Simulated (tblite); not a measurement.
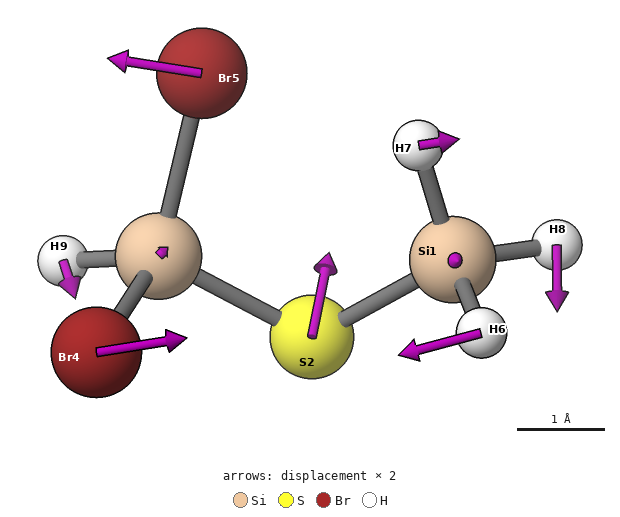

A relaxation of Si2H4SBr2. The starting structure is drawn; purple arrows show the displacements, magnified 2 times. The two geometries are superimposed by the best rigid fit.

Style: ball-and-stick. Shown at a tilt.

Theory: GFN2-xTB geometry optimisation, gas phase (tblite). 

**What did the optimiser do to the structure, and how much energy did it gain?**

After 58 geometry steps the energy has fallen by 28.6 kJ/mol. The S atom moves most after the best rigid fit: 0.57 Å. By element the largest moves are S 0.57 Å, Br 0.56 Å, H 0.51 Å, Si 0.09 Å. Near-neighbour distances that change, for instance: Br–Si 2.262 → 2.214 Å, H–Si 1.464 → 1.440 Å, H–Si 1.477 → 1.457 Å, S–Si 2.159 → 2.169 Å. Bond angles that change, for instance: S–Si–H 113.1° → 100.3°, H–Si–H 108.2° → 115.1°, H–Si–H 107.4° → 112.4°. Among other motions, groups turn about S–Si by about 30°, S–Si by about 30°. Cost: 0.47 s on 1 thread of Arm Neoverse V1, with other jobs on the host.
